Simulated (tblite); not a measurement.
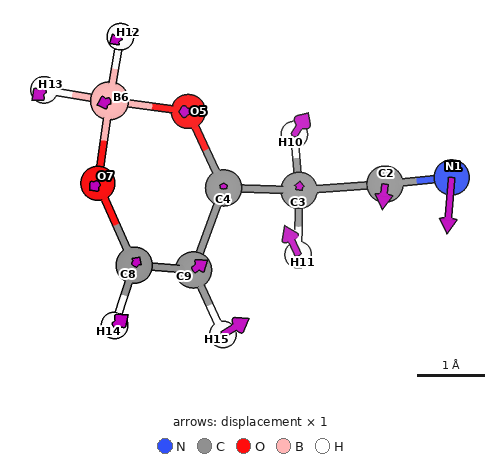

A relaxation of C₅H₆BNO₂. The starting structure is drawn; purple arrows show the displacements, at their true length. The two geometries are superimposed by the best rigid fit.

A ball-and-stick model, seen at a tilt.

These are results of tblite 0.8.0, GFN2-xTB geometry optimisation, gas phase, not measurements. 

> Atoms of which element are displaced furthest, and by how much?

Nitrogen: up to 0.88 Å, against 0.56 Å for hydrogen.

> What happened in the run?

The largest move after the best rigid fit is that of N1, 0.88 Å. By element the largest moves are N 0.88 Å, H 0.56 Å, C 0.41 Å, B 0.24 Å, O 0.20 Å. Among the contacts that change: O7–C8 1.390 → 1.258 Å, C4–C9 1.469 → 1.396 Å, C8–C9 1.337 → 1.390 Å, O5–B6 1.504 → 1.550 Å. Bond angles that change, for instance: H12–B6–H13 108.6° → 116.2°, O7–C8–C9 120.4° → 125.3°, O7–C8–H14 119.8° → 115.5°. Groups turn about C3–C4 by about 35°. The energy falls by 62.6 kJ/mol in 115 geometry steps.

Run time: the GFN2-xTB geometry optimisation behind this (15 atoms in its input) took 0.71 s of wall time on one thread of Arm Neoverse V1, with a peak memory of 0.18 GiB. The host was shared with other jobs, which can slow a run.
